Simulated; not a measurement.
```yaml
atoms:
  - { symbol: Si, position_ang: [-0.3079, -0.6866, 0.5286] }
  - { symbol: S, position_ang: [1.9478, 0.0686, 1.3484] }
  - { symbol: H, position_ang: [0.3947, -1.8904, 0.0629] }
  - { symbol: H, position_ang: [-0.6878, -0.1211, 1.8409] }
  - { symbol: O, position_ang: [-1.8016, -1.0748, -0.1027] }
  - { symbol: H, position_ang: [0.7970, 0.6129, 0.0436] }
  - { symbol: C, position_ang: [-0.0530, 0.9041, -0.8815] }
  - { symbol: H, position_ang: [2.7061, -0.5492, 0.4276] }
  - { symbol: H, position_ang: [-2.5564, -0.5997, 0.2497] }
  - { symbol: H, position_ang: [-0.9360, 1.4825, -0.6171] }
  - { symbol: H, position_ang: [-0.2408, 0.2475, -1.7299] }
  - { symbol: H, position_ang: [0.7381, 1.6062, -1.1706] }
```

A transition-state structure; geometry: PBE0-D4/def2-TZVP.

Level of theory: RKS PBE0-D4/def2-TZVPP.

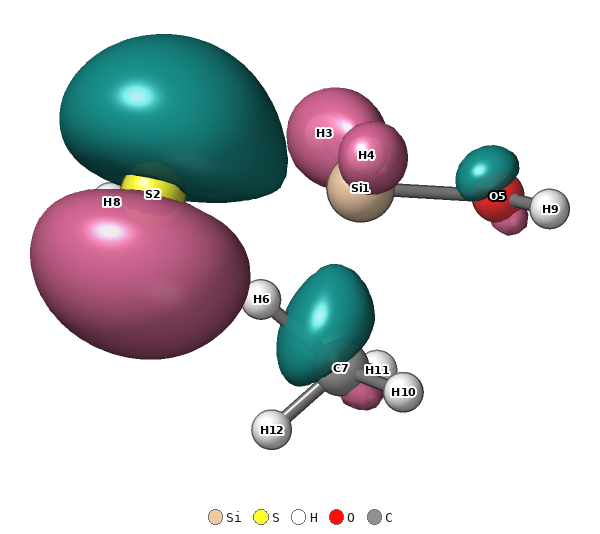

H₃OSi···HS···CH₄. The HOMO at ±0.1 Å⁻³ᐟ² (teal and pink are the two phases), seen across its widest extent.

Describe this orbital and give its energy.

Answer. By Hirshfeld shares it lies mainly on S2 (about 75 %); largely a lone pair of S2. Its energy is −6.62 eV.

Cost: the PBE0-D4/def2-TZVPP run behind this (12 atoms in its input) took 12 s on 4 threads of Intel Xeon at 2.5 GHz. The command was `dft run in.yaml --threads 4 --pin off --events-out ev --progress --plain --max-ram 9574MiB`. The host was shared, so the time is rough. The program was a development build.
